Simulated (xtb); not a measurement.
## Geometry relaxation of CH9BrSi3 (part 1 of 5)

CH9BrSi3, SMILES [SiH3][SiH2]C[SiH2]Br, computed with GFN2-xTB (xtb 6.7.1).

The geometry comes from this level: GFN2-xTB.

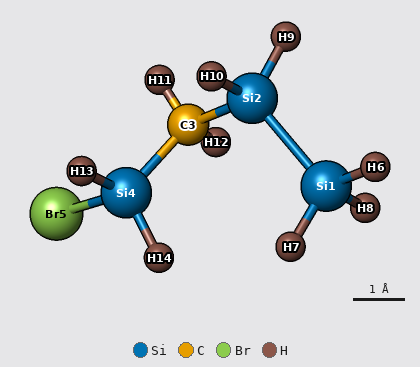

The structure as given in the input (ball-and-stick view, seen at a tilt; atoms are numbered from 1 in the order of the input). Bond lengths as drawn: Br–Si 2.23 Å, C–H 1.09 Å, C–Si 1.89 to 1.91 Å, H–Si 1.46 to 1.47 Å and Si–Si 2.31 Å.

### Summary

```json
{"quantity": "outcome", "value": "converged"}
{"quantity": "electrons treated", "value": "32"}
{"quantity": "total energy", "value": "−16.031366 hartree"}
{"quantity": "dispersion energy", "value": "−0.012118 hartree"}
{"quantity": "basis functions", "value": "53"}
{"quantity": "HOMO", "value": "−10.43 eV"}
{"quantity": "LUMO", "value": "−6.06 eV"}
{"quantity": "dipole moment", "value": "5.97 D"}
{"quantity": "hardware", "value": "1 thread of Intel Xeon @ 2.50GHz (Skylake/Cascade Lake), 189 GiB of memory available, shared host"}
{"quantity": "wall time", "value": "0.73 s"}
{"quantity": "peak memory", "value": "0.072 GiB"}
```

### Input (start.xyz)
```
14
start
Si    -1.60997     1.62257     0.44091
Si     0.38498     0.68595     1.12962
C      0.60584    -1.06940     0.40620
Si     0.82310    -1.13174    -1.46569
Br     1.08833    -3.25755    -2.06730
H     -1.79077     2.97245     0.97694
H     -1.69331     1.73408    -1.02025
H     -2.77029     0.83083     0.85929
H      0.50511     0.54549     2.58785
H      1.56674     1.45175     0.69923
H      1.47020    -1.54207     0.87686
H     -0.25598    -1.67850     0.68759
H      2.03696    -0.47060    -1.92058
H     -0.36095    -0.69326    -2.19066
```

### File xtb.inp
```
$chrg 0
$spin 0
$end
```

Run as:
```bash
xtb start.xyz -o vtight -I xtb.inp --gfn2 > out.txt
```

### Log
```
* xtb version 6.7.1
   ID    Z sym.   atoms
    1   14 Si     1, 2, 4
    2    6 C      3
    3   35 Br     5
    4    1 H      6-14

           -------------------------------------------------
          |                Calculation Setup                |
           -------------------------------------------------

          program call               : xtb start.xyz -o vtight -I xtb.inp --gfn2
          coordinate file            : start.xyz
          omp threads                :                     1

           -------------------------------------------------
          |                 G F N 2 - x T B                 |
           -------------------------------------------------

      * Hamiltonian:
        H0-scaling (s, p, d)           1.850000    2.230000    2.230000
        zeta-weighting                 0.500000
      * Dispersion:
        s8                             2.700000
        a1                             0.520000
        a2                             5.000000
        s9                             5.000000
      * Repulsion:
        kExp                           1.500000    1.000000
        rExp                           1.000000
      * Coulomb:
        alpha                          2.000000
        third order                    shell-resolved
        anisotropic                    true
        a3                             3.000000
        a5                             4.000000
        cn-shift                       1.200000
        cn-exp                         4.000000
        max-rad                        5.000000

          ...................................................
          :                      SETUP                      :
          :.................................................:
          :  # basis functions                  53          :
          :  # atomic orbitals                  49          :
          :  # shells                           23          :
          :  # electrons                        32          :
          :  max. iterations                   250          :
          :  Hamiltonian                  GFN2-xTB          :
          :  restarted?                      false          :
          :  GBSA solvation                  false          :
          :  PC potential                    false          :
          :  electronic temp.          300.0000000     K    :
          :  accuracy                    1.0000000          :
          :  -> integral cutoff          0.2500000E+02      :
          :  -> integral neglect         0.1000000E-07      :
          :  -> SCF convergence          0.1000000E-05 Eh   :
          :  -> wf. convergence          0.1000000E-03 e    :
          :  Broyden damping             0.4000000          :
          :  net charge                          0          :
          :  unpaired electrons                  0          :
          ...................................................

 iter      E             dE          RMSdq      gap      omega  full diag
   1    -15.9749660 -0.159750E+02  0.704E+00    4.85       0.0  T
   2    -16.1416976 -0.166732E+00  0.272E+00    4.27       1.0  T
   3    -16.1557760 -0.140784E-01  0.264E+00    4.40       1.0  T
   4    -16.1650716 -0.929564E-02  0.139E+00    4.36       1.0  T
   5    -16.1655913 -0.519708E-03  0.839E-01    4.38       1.0  T
   6    -16.1665672 -0.975862E-03  0.536E-01    4.37       1.0  T
   7    -16.1667840 -0.216828E-03  0.505E-01    4.37       1.0  T
   8    -16.1672719 -0.487855E-03  0.315E-01    4.38       1.0  T
   9    -16.1673424 -0.705402E-04  0.140E-01    4.39       1.0  T
  10    -16.1674176 -0.751622E-04  0.498E-02    4.38       1.0  T
  11    -16.1674266 -0.905712E-05  0.282E-02    4.38       1.0  T
  12    -16.1674268 -0.141593E-06  0.118E-02    4.38       2.3  T
  13    -16.1674270 -0.208175E-06  0.579E-03    4.38       4.6  T
  14    -16.1674271 -0.989171E-07  0.158E-03    4.38      16.9  T
  15    -16.1674271 -0.162798E-08  0.761E-04    4.38      35.1  T
  16    -16.1674271 -0.128027E-08  0.358E-04    4.38      74.6  T

   *** convergence criteria satisfied after 16 iterations ***

         #    Occupation            Energy/Eh            Energy/eV
      -------------------------------------------------------------
         1        2.0000           -0.8446742             -22.9848
       ...           ...                  ...                  ...
        10        2.0000           -0.4416280             -12.0173
        11        2.0000           -0.4413040             -12.0085
        12        2.0000           -0.4349369             -11.8352
        13        2.0000           -0.4256495             -11.5825
        14        2.0000           -0.4186567             -11.3922
        15        2.0000           -0.4103851             -11.1671
        16        2.0000           -0.3834112             -10.4332 (HOMO)
        17                         -0.2224837              -6.0541 (LUMO)
        18                         -0.2183530              -5.9417
        19                         -0.2034911              -5.5373
        20                         -0.1986779              -5.4063
        21                         -0.1891497              -5.1470
       ...                                ...                  ...
        49                          1.0175052              27.6877
      -------------------------------------------------------------
                  HL-Gap            0.1609276 Eh            4.3791 eV
             Fermi-level           -0.3029474 Eh           -8.2436 eV

 SCC (total)                   0 d,  0 h,  0 min,  0.035 sec
 SCC setup                      ...        0 min,  0.000 sec (  0.480%)
 Dispersion                     ...        0 min,  0.000 sec (  0.312%)
 classical contributions        ...        0 min,  0.000 sec (  0.100%)
 integral evaluation            ...        0 min,  0.005 sec ( 13.049%)
 iterations                     ...        0 min,  0.019 sec ( 54.657%)
 molecular gradient             ...        0 min,  0.011 sec ( 30.620%)
 printout                       ...        0 min,  0.000 sec (  0.704%)

         :::::::::::::::::::::::::::::::::::::::::::::::::::::
         ::                     SUMMARY                     ::
         :::::::::::::::::::::::::::::::::::::::::::::::::::::
         :: total energy             -16.031285889628 Eh    ::
         :: gradient norm              0.000527128856 Eh/a0 ::
         :: HOMO-LUMO gap              4.379062557078 eV    ::
         ::.................................................::
         :: SCC energy               -16.167399172188 Eh    ::
         :: -> isotropic ES            0.037770836414 Eh    ::
         :: -> anisotropic ES         -0.001892850876 Eh    ::
         :: -> anisotropic XC         -0.010051900688 Eh    ::
         :: -> dispersion             -0.012070847114 Eh    ::
         :: repulsion energy           0.136113282559 Eh    ::
         :: add. restraining           0.000000000000 Eh    ::
         :: total charge               0.000000000000 e     ::
         :::::::::::::::::::::::::::::::::::::::::::::::::::::

      -----------------------------------------------------------
     |                   =====================                   |
     |                        A N C O P T                        |
     |                   =====================                   |
     |               Approximate Normal Coordinate               |
     |                Rational Function Optimizer                |
      -----------------------------------------------------------
      -----------------------------------------------------------
     |                   =====================                   |
     |                        A N C O P T                        |
     |                   =====================                   |
     |               Approximate Normal Coordinate               |
     |                Rational Function Optimizer                |
      -----------------------------------------------------------

          ...................................................
          :                      SETUP                      :
          :.................................................:
          :   optimization level         verytight          :
          :   max. optcycles                   280          :
          :   ANC micro-cycles                  20          :
          :   degrees of freedom                36          :
          :.................................................:
          :   RF solver                   davidson          :
          :   write xtbopt.log                true          :
          :   linear?                        false          :
          :   energy convergence         0.1000000E-06 Eh   :
          :   grad. convergence          0.2000000E-03 Eh/α :
          :   maxmium RF displ.          1.0000000          :
          :   Hlow (freq-cutoff)         0.1000000E-01      :
          :   Hmax (freq-cutoff)         5.0000000          :
          :   S6 in model hess.         20.0000000          :
          ...................................................

generating ANC from exact Hessian ...
Using Lindh-Hessian (1995)
 Shifting diagonal of input Hessian by    1.0281971139425399E-002
 Lowest  eigenvalues of input Hessian
    0.010000    0.000000    0.000000    0.010139    0.000000    0.000000
    0.000000    0.000000    0.010638    0.011514    0.011758    0.012323
    0.012993    0.013979    0.015353    0.016220    0.017381    0.022071
 Highest eigenvalues
    0.570439    0.580145    0.632442    0.797940    0.947694    1.015754

........................................................................
.............................. CYCLE    1 ..............................
........................................................................

 iter      E             dE          RMSdq      gap      omega  full diag
   1    -16.1674271 -0.161674E+02  0.674E-05    4.38       0.0  T
   2    -16.1674271 -0.251532E-11  0.408E-05    4.38     655.0  T
   3    -16.1674271 -0.714095E-12  0.300E-05    4.38     889.8  T
     SCC iter.                  ...        0 min,  0.004 sec
     gradient                   ...        0 min,  0.009 sec
 * total energy  :   -16.0312859 Eh     change       -0.5637091E-10 Eh
   gradient norm :     0.0005263 Eh/α   predicted     0.0000000E+00 (-100.00%)
   displ. norm   :     0.0174142 α      lambda       -0.2801952E-05
   maximum displ.:     0.0083064 α      in ANC's #10, #1, #5, ...

........................................................................
.............................. CYCLE    2 ..............................
........................................................................

 iter      E             dE          RMSdq      gap      omega  full diag
   1    -16.1671573 -0.161672E+02  0.335E-02    4.38       0.0  T
   2    -16.1671573 -0.593182E-07  0.223E-02    4.38       1.2  T
   3    -16.1671573  0.291556E-07  0.456E-03    4.38       5.9  T
   4    -16.1671574 -0.639918E-07  0.210E-03    4.38      12.7  T
   5    -16.1671574 -0.152433E-08  0.822E-04    4.38      32.5  T
   6    -16.1671574 -0.640750E-09  0.494E-04    4.38      54.1  T
     SCC iter.                  ...        0 min,  0.007 sec
     gradient                   ...        0 min,  0.009 sec
 * total energy  :   -16.0312872 Eh     change       -0.1354933E-05 Eh
   gradient norm :     0.0003932 Eh/α   predicted    -0.1401963E-05 (   3.47%)
   displ. norm   :     0.0160114 α      lambda       -0.1753781E-05
   maximum displ.:     0.0084442 α      in ANC's #2, #1, #4, ...

........................................................................
.............................. CYCLE    3 ..............................
........................................................................

 iter      E             dE          RMSdq      gap      omega  full diag
   1    -16.1671255 -0.161671E+02  0.163E-02    4.38       0.0  T
   2    -16.1671255 -0.190972E-07  0.108E-02    4.38       2.5  T
   3    -16.1671255  0.591891E-08  0.225E-03    4.38      11.9  T
   4    -16.1671255 -0.155194E-07  0.161E-03    4.38      16.7  T
   5    -16.1671255 -0.387164E-08  0.710E-04    4.38      37.6  T
   6    -16.1671255 -0.370097E-09  0.421E-04    4.38      63.5  T
     SCC iter.                  ...        0 min,  0.008 sec
     gradient                   ...        0 min,  0.009 sec
 * total energy  :   -16.0312888 Eh     change       -0.1559056E-05 Eh
   gradient norm :     0.0003202 Eh/α   predicted    -0.8773405E-06 ( -43.73%)
   displ. norm   :     0.0200490 α      lambda       -0.1218928E-05
   maximum displ.:     0.0122433 α      in ANC's #2, #1, #4, ...

........................................................................
.............................. CYCLE    4 ..............................
........................................................................

 iter      E             dE          RMSdq      gap      omega  full diag
   1    -16.1671888 -0.161672E+02  0.119E-02    4.38       0.0  T
   2    -16.1671889 -0.246702E-07  0.704E-03    4.38       3.8  T
   3    -16.1671889 -0.253390E-08  0.262E-03    4.38      10.2  T
   4    -16.1671889 -0.529235E-08  0.121E-03    4.38      22.0  T
   5    -16.1671889 -0.233578E-08  0.739E-04    4.38      36.2  T
   6    -16.1671889 -0.654818E-09  0.515E-04    4.38      51.9  T
     SCC iter.                  ...        0 min,  0.007 sec
     gradient                   ...        0 min,  0.009 sec
 * total energy  :   -16.0312901 Eh     change       -0.1344142E-05 Eh
   gradient norm :     0.0002549 Eh/α   predicted    -0.6090233E-06 ( -54.69%)
   displ. norm   :     0.0328944 α      lambda       -0.1638539E-05
   maximum displ.:     0.0208999 α      in ANC's #2, #1, #4, ...

........................................................................
.............................. CYCLE    5 ..............................
........................................................................

 iter      E             dE          RMSdq      gap      omega  full diag
   1    -16.1673073 -0.161673E+02  0.115E-02    4.38       0.0  T
   2    -16.1673073 -0.197808E-07  0.773E-03    4.38       3.5  T
   3    -16.1673073 -0.257979E-08  0.243E-03    4.38      11.0  T
   4    -16.1673073 -0.971250E-08  0.138E-03    4.38      19.4  T
   5    -16.1673073 -0.225356E-08  0.814E-04    4.38      32.8  T
   6    -16.1673073 -0.813912E-09  0.458E-04    4.38      58.4  T
     SCC iter.                  ...        0 min,  0.008 sec
     gradient                   ...        0 min,  0.009 sec
 * total energy  :   -16.0312920 Eh     change       -0.1833576E-05 Eh
   gradient norm :     0.0003401 Eh/α   predicted    -0.8214063E-06 ( -55.20%)
   displ. norm   :     0.0410160 α      lambda       -0.1813529E-05
   maximum displ.:     0.0274818 α      in ANC's #2, #1, #4, ...

........................................................................
.............................. CYCLE    6 ..............................
........................................................................
```
